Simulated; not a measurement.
# Au(100) / 5 layers LiH / Au(100) under bias, part 2 of 2

How much leaks through the barrier in Au(100) / 5 layers LiH / Au(100)?

unnamed code; plane-wave DFT, PBE+D3(BJ), PAW files; relaxation of a short slab with its lowest layers held; PAW set soft_1 (the session's first sound run).

So far. Step 2 (Relaxing the junction's middle): One spacing between layers goes from 2.90 Å at the start to 1.78 Å. The largest force component on a free atom ends at 0.013 eV/Å, under the tolerance of 0.03, after 18 steps.

## Step 3: The bias sweep

This step: plane-wave DFT, PBE, PAW files; density and current solved under bias between two reservoirs (Landauer), middle relaxed in a short slab, bulk layers laid on; PAW set soft_1.

System of this step: Au(100) / 5 layers LiH / Au(100). The cell holds 35 atoms: 25 Au, 5 H and 5 Li. Its edges and angles: a = 2.884 Å, b = 2.884 Å, c = 72.385 Å, α = 90.0°, β = 90.0°, γ = 90.0°. It derives from LiH and Au. Regions: left lead, 13 atoms (13 Au); barrier, 10 atoms (5 H and 5 Li); right lead, 12 atoms (12 Au). Vacuum lies along c.

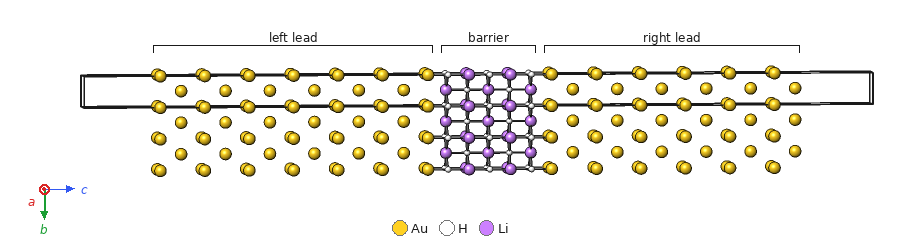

The cell of this step (gold yellow, hydrogen white, lithium purple). 1×3×1 cells are drawn. Some periodic images of atoms are drawn too.

File input.yaml:

```yaml
crystal:
  lattice:
    - [2.8837582304, 0.0, 0.0]
    - [0.0, 2.8837582304, 0.0]
    - [0.0, 0.0, 72.3853583124]
  atoms:
    - { symbol: Au, position: [0.0, 0.0, 0.0967046398] }
    - { symbol: Au, position: [0.5, 0.5, 0.1248750467] }
    - { symbol: Au, position: [0.0, 0.0, 0.1530454536] }
    - { symbol: Au, position: [0.5, 0.5, 0.1812158606] }
    - { symbol: Au, position: [0.0, 0.0, 0.2093862675] }
    - { symbol: Au, position: [0.5, 0.5, 0.2375566745] }
    - { symbol: Au, position: [0.0, 0.0, 0.2657270814] }
    - { symbol: Au, position: [0.5, 0.5, 0.2938974883] }
    - { symbol: Au, position: [0.0, 0.0, 0.3220678953] }
    - { symbol: Au, position: [0.5, 0.5, 0.3502383022] }
    - { symbol: Au, position: [0.0, 0.0, 0.3784087091] }
    - { symbol: Au, position: [0.5, 0.5, 0.40715372] }
    - { symbol: Au, position: [0.0, 0.0, 0.435923087] }
    - { symbol: H, position: [0.0, 0.0, 0.4615389302] }
    - { symbol: Li, position: [0.5, 0.5, 0.4605761157] }
    - { symbol: H, position: [0.5, 0.5, 0.48761201] }
    - { symbol: Li, position: [0.0, 0.0, 0.488115972] }
    - { symbol: H, position: [0.0, 0.0, 0.514389929] }
    - { symbol: Li, position: [0.5, 0.5, 0.5143637651] }
    - { symbol: H, position: [0.5, 0.5, 0.5410986444] }
    - { symbol: Li, position: [0.0, 0.0, 0.5406365307] }
    - { symbol: H, position: [0.0, 0.0, 0.5671887935] }
    - { symbol: Li, position: [0.5, 0.5, 0.5681223891] }
    - { symbol: Au, position: [0.0, 0.0, 0.5928216844] }
    - { symbol: Au, position: [0.5, 0.5, 0.6215912909] }
    - { symbol: Au, position: [0.0, 0.0, 0.6497616978] }
    - { symbol: Au, position: [0.5, 0.5, 0.6779321047] }
    - { symbol: Au, position: [0.0, 0.0, 0.7061025117] }
    - { symbol: Au, position: [0.5, 0.5, 0.7342729186] }
    - { symbol: Au, position: [0.0, 0.0, 0.7624433255] }
    - { symbol: Au, position: [0.5, 0.5, 0.7906137325] }
    - { symbol: Au, position: [0.0, 0.0, 0.8187841394] }
    - { symbol: Au, position: [0.5, 0.5, 0.8469545464] }
    - { symbol: Au, position: [0.0, 0.0, 0.8751249533] }
    - { symbol: Au, position: [0.5, 0.5, 0.9032953602] }
kpoints:
  mp_grid: { grid: [7, 7, 1] }
hamiltonian:
  xc: pbe
  pseudopotentials: { kind: paw, paw: { folder: soft_1 } }
scf:
  occupations: { method: fermi_dirac, width: 0.1 }
  max_iter: 80
output:
  current_voltage:
    leads: [[4, 6], [29, 31]]
    bias: [0.25, 0.5, 1.0]
    kmesh: [18, 18]
    de: 0.036
    electrode_ends: [12, 23]
  write_potential: true
  write_density: true
  volumetric_format: npy
  elf: true
```

Launch:

```console
dft run input.yaml --threads 4 --pin off --max-ram 15360MiB --backend cpu --events-out ev --progress --plain --runs-dir out
```

Numbers of over 12 decimals in the logs are rounded to 6 here.

The program printed:

```text
[...]
Crystal: 35 atoms, lattice volume = 601.961 Å³
Basis set: ecut = 420 eV, 11733 PW (Γ)
Bands: 297, of which v1, the nominal top of the filled ones, is band 248 counted from 1 (247 counted from 0)
Symmetry: 8 space group operations
[...]
k-points: 10 of 49
[...]
SCF iter   1: F=—  HF=-329904.519541 eV  |F-HF|=—  |Δ(HF+E_count)|=         —  Δρ=8.05e-2  dr2=1.97e3  ethr=3.10e-3  ⟨swp⟩=6.7  Hψ=11599  notcnv=0  defer=122
[...]
SCF iter  13: F=-329885.967336 eV  HF=-329885.967336 eV  |F-HF|=1.11e-8  |Δ(HF+E_count)|=   5.87e-8  Δρ=1.59e-6  dr2=2.59e-8  ethr=2.02e-11  ⟨swp⟩=15.9  Hψ=14248  notcnv=0
SCF 1 converged in 13 iterations: F = -329885.967336 eV  dr2 = 2.59e-8
[...]
bias +0 V, iteration  1: dr2 1.17e-1 eV, mean Fermi level 14.1402 eV
bias +0 V, iteration  2: dr2 1.17e-2 eV, mean Fermi level 14.1329 eV
bias +0 V, iteration  3: dr2 4.39e-4 eV, mean Fermi level 14.1372 eV
bias +0 V, iteration  4: dr2 3.24e-5 eV, mean Fermi level 14.1378 eV
bias +0 V, iteration  5: dr2 3.19e-6 eV, mean Fermi level 14.1382 eV
bias +0 V, iteration  6: dr2 7.11e-8 eV, mean Fermi level 14.1382 eV
bias +0.25 V, iteration  1: dr2 1.32e1 eV, mean Fermi level 14.1372 eV
bias +0.25 V, iteration  2: dr2 1.55e0 eV, mean Fermi level 14.1354 eV
bias +0.25 V, iteration  3: dr2 4.08e-3 eV, mean Fermi level 14.1349 eV
bias +0.25 V, iteration  4: dr2 3.76e-5 eV, mean Fermi level 14.1350 eV
bias +0.25 V, iteration  5: dr2 3.48e-6 eV, mean Fermi level 14.1350 eV
bias +0.25 V, iteration  6: dr2 8.30e-7 eV, mean Fermi level 14.1351 eV
bias +0.25 V, iteration  7: dr2 6.97e-8 eV, mean Fermi level 14.1351 eV
bias +0.5 V, iteration  1: dr2 5.89e-5 eV, mean Fermi level 14.1319 eV
bias +0.5 V, iteration  2: dr2 6.92e-6 eV, mean Fermi level 14.1317 eV
bias +0.5 V, iteration  3: dr2 1.53e-6 eV, mean Fermi level 14.1317 eV
bias +0.5 V, iteration  4: dr2 6.08e-8 eV, mean Fermi level 14.1317 eV
bias +1 V, iteration  1: dr2 2.47e-4 eV, mean Fermi level 14.1248 eV
bias +1 V, iteration  2: dr2 3.12e-5 eV, mean Fermi level 14.1242 eV
bias +1 V, iteration  3: dr2 8.80e-7 eV, mean Fermi level 14.1240 eV
bias +1 V, iteration  4: dr2 1.75e-7 eV, mean Fermi level 14.1240 eV
bias +1 V, iteration  5: dr2 6.53e-9 eV, mean Fermi level 14.1239 eV
transmission: 259 of 2585 steps passed
transmission: 517 of 2585 steps passed
[...]
transmission: 2750 of 2750 steps passed
WARN: The output density's exchange-correlation potential varies sharply where the density is thin. Do not read a vacuum level from v_tot or v_xc, or from such a field of the output density. On a cell that repeats whose density bears no net charge and no dipole along the vacuum's axis use v_es (v_loc + v_h of the components); under efield.dipole_correction with no amplitude use v_es + v_field, which holds any externa [...]
SCF converged after 13 iterations
Free energy (F): -329885.967336 eV
[...]
Internal energy: -329885.775049 eV  (E = F + TS)
E sigma→0 (E₀):  -329885.871192 eV
Entropy (-TS):   -0.192287 eV (-5.494 meV/atom)
Fermi energy:    14.128216 eV
[...]
--- Band table (eV; the first three rows and the last of 10) ---
  k-point 0: bands = [... 244 lower, 12.3097, 12.3097, 12.3457, 12.3457, 12.3726, 12.3794, 12.4749, 12.4749, ... 45 higher]
  k-point 1: bands = [... 244 lower, 12.2613, 12.2880, 12.3167, 12.3299, 12.4644, 12.4729, 12.5718, 12.8329, ... 45 higher]
  k-point 2: bands = [... 244 lower, 12.2314, 12.3612, 12.3692, 12.4322, 12.8225, 13.1926, 13.7234, 14.0783, ... 45 higher]
  k-point 9: bands = [... 244 lower, 15.9248, 16.0128, 16.0666, 16.2746, 16.4255, 16.4276, 16.6262, 16.7685, ... 45 higher]
--- Current–voltage curve ---
  leads      : [4, 6] from 7.00 to 27.39 and [29, 31] from 44.99 to 65.39 Å, reservoirs outside 19.98 and 52.41
  electrodes : end at 31.55 and 42.91 Å
  density    : 325 bands, filled at a thermal energy of 1.000e-1 eV; current at 300 K
  bias (V)   current (A)   every other point   every other energy   edges, levels   drop (V)   electrons moved   misfit (meV)   iterations
        +0      0.0000e0            0.0000e0             0.0000e0        0.0000e0     +0.000            0.00e0           72.8   6
     +0.25     6.2385e-7           6.2337e-7            6.2387e-7      3.2756e-15     +0.243           2.06e-3           73.3   7
      +0.5     1.2480e-6           1.2467e-6            1.2480e-6      1.4258e-13     +0.486           4.13e-3           73.8   4
        +1     2.4887e-6           2.4744e-6            2.4887e-6      1.1251e-13     +0.973           8.23e-3           74.2   5
  At 0 V the conductance is 2.4952e-6 S, 3.0005e13 S/m².
```

Run time: 7.5 min. Hardware: 4 threads of Intel Xeon 6975P-C (Granite Rapids), shared host; peak memory 4.9 GiB.

The column dr2 measures how far the density is from self-consistency, as an energy; F and HF (Harris–Foulkes) agree once it is small.

Numbers from this step:

* free energy: -329885.9673 eV
* energy at zero smearing: -329885.8712 eV
* Fermi energy: 14.13 eV
* conductance at 0 V: 3.00e13 S/m²
* conductance at 0 V per cell: 0.03220 G₀
* current at 0.25 V: 6.24e-7 A
* voltage drop at 0.25 V: 0.2428 V
* current at 0.5 V: 1.25e-6 A
* voltage drop at 0.5 V: 0.4863 V
* current at 1 V: 2.49e-6 A
* voltage drop at 1 V: 0.9732 V
* cell area: 8.316 Å²
* I/V at the lowest positive bias, per cell: 0.03221 G₀

Cell area 8.316 Å². Table of current through one cell, I by bias:

```
bias (V)  current through one cell, I (μA)
   0.000                                 0
   0.250                             0.624
   0.500                              1.25
   1.000                              2.49
```

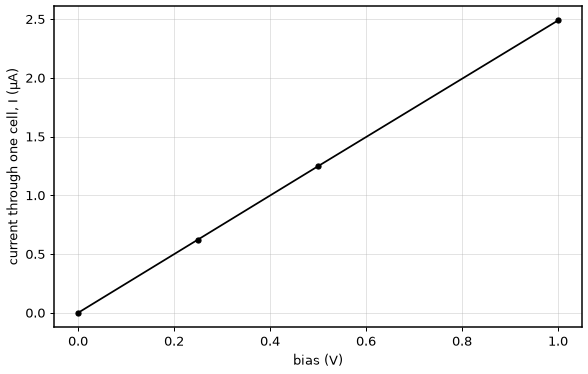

Current through one cell, I against bias.

Curves for up to five of the biases; the window between the two Fermi levels is ±V/2. The transmission per spin, zone mean by energy, zero at the mean Fermi level; read off at these points:

```
energy (eV)     0 V  0.25 V   0.5 V     1 V
       -0.6       -       -       -  0.0243
       -0.4       -       -  0.0268  0.0263
       -0.2  0.0293  0.0293  0.0292  0.0285
        0.0  0.0322  0.0321  0.0320  0.0315
        0.2  0.0357  0.0357  0.0355  0.0350
        0.4       -       -  0.0398  0.0390
        0.6       -       -       -  0.0436
```

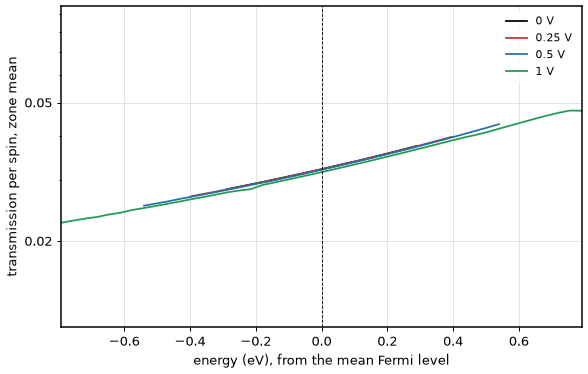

Transmission per spin, zone mean against energy.

The open channels of the leads at 0 V, zone mean by energy, zero at the Fermi level:

```
energy (eV)  channels left  channels right
     -0.288          0.892           0.892
     -0.252          0.892           0.892
     -0.216          0.892           0.904
     -0.180          0.904           0.904
     -0.144          0.917           0.917
     -0.108          0.917           0.929
     -0.072          0.929           0.929
     -0.036          0.929           0.929
      0.000          0.941           0.941
      0.036          0.966           0.966
      0.072          0.966           0.966
      0.108          0.966           0.966
      0.144          0.966           0.966
      0.180          0.978           0.978
      0.216          0.991           0.991
      0.252          0.978           0.978
      0.288          0.966           0.966
```

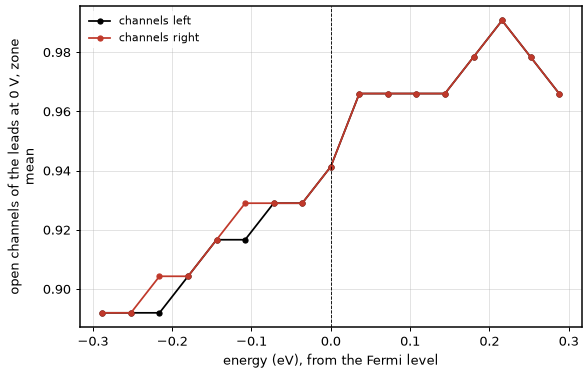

Open channels of the leads at 0 V, zone mean, plotted against energy.

Table of Hartree potential energy less that at 0 V, planar mean by z:

```
z (Å)  0.25 V (eV)  0.5 V (eV)  1 V (eV)
   10        0.121       0.241     0.481
   20        0.118       0.236     0.472
   30        0.117       0.234     0.467
   40      -0.0845      -0.168    -0.328
   50       -0.125      -0.250    -0.501
   60       -0.128      -0.256    -0.513
   70      -0.0600      -0.120    -0.239
```

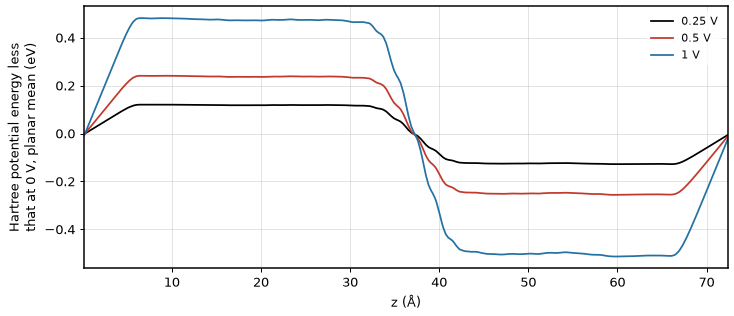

Hartree potential energy less that at 0 V, planar mean against z.

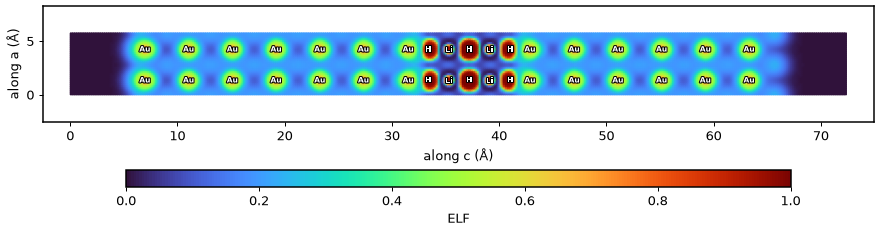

ELF in the ca plane at fractional y = 0.000, with atoms of Au and H and Li within 0.2 Å of it. It is the smooth field of the valence electrons, not physical close to the nuclei. The map starts off the cell's origin, so that atoms lie inside it.

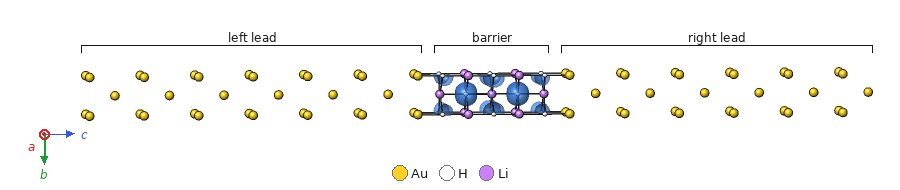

Surface of ELF = 0.85.

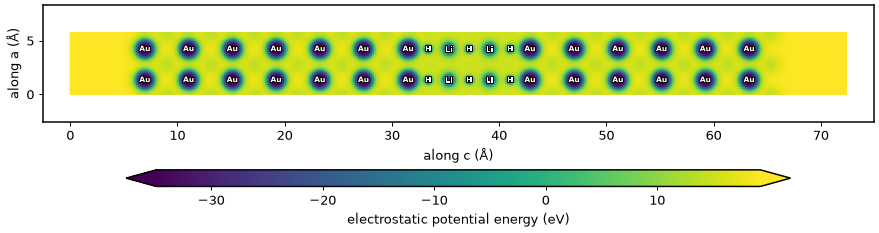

Electrostatic potential energy in the ca plane at fractional y = 0.000, with atoms of Au and H and Li within 0.2 Å of it. With pseudopotentials it is smooth inside the atoms' cores, unlike the true potential. The map starts off the cell's origin, so that atoms lie inside it.

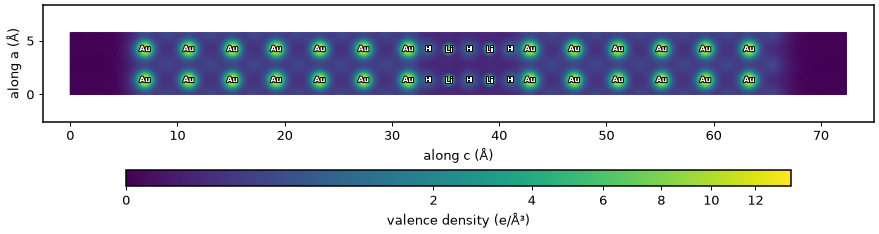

Valence density in the ca plane at fractional y = 0.000, with atoms of Au and H and Li within 0.2 Å of it. It is the smooth field of the valence electrons, not physical close to the nuclei. The map starts off the cell's origin, so that atoms lie inside it. The colour scale is stretched toward low values.

The biased cycles converged, and the potential of a lead differs from one period to the next by at most 74 meV, more than the few hundredths of an eV wanted.

By hand: at 1 V the transmission averages 0.0321 per spin between −V/2 and V/2, so I ≈ G0 T V = 7.748×10⁻⁵ S × 0.0321 × 1 V = 2.5e-6 A, against 2.5e-6 A from the program's sum.

## Step 4: Slope of the curve

This step: plane-wave DFT, PBE, PAW files; density and current solved under bias between two reservoirs (Landauer), differences of the sweep; PAW set soft_1.

The dI/dV by differences by bias:

```
bias (V)  dI/dV by differences (G0 a cell)
   0.125                            0.0322
   0.375                            0.0322
   0.750                            0.0320
```

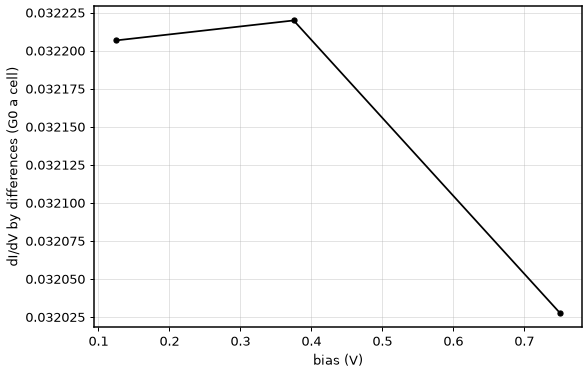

dI/dV by differences against bias.

## Step 5: Results

```
conductance at 0 V        : 3.0e13 S/m²
current density at 0.25 V : 7.50e12 A/m²
current density at 0.5 V  : 1.50e13 A/m²
current density at 1 V    : 2.99e13 A/m²
voltage drop at 1 V       : 0.973 V
```

The junction passes 3.0e13 A/m² at 1 V and has a conductance of 3.0e13 S/m² at 0 V. With 0.032 G0 per surface cell the junction is in the tunnelling regime. 97.3 % of the bias falls between the cuts in the two leads at 1 V, the rest at the reservoirs. I/V changes by a factor of 1.00 from 0.25 to 1 V: the curve is close to ohmic. The leads' potential fails to repeat by up to 74 meV, more than the few hundredths of an eV wanted. On every other k-point the current differs by up to 0.58 % (at 1 V), a sign, though no proof, that the mesh serves. A semilocal functional makes the barrier's gap too small, which is expected to leave the current too high. Spin-orbit coupling is left out, which matters for Au. The LiH is strained by -0.12 % in plane.

[Logs are printed without paths, hosts, clocks, repeated set-up lines and the standing remarks that a program may print on its own settings, such as how far it seeks lower states.]

[Hosts, paths, dates, database ids (printed as entryN), source tags and the programs' standing remarks are cut or masked in the printed files.]
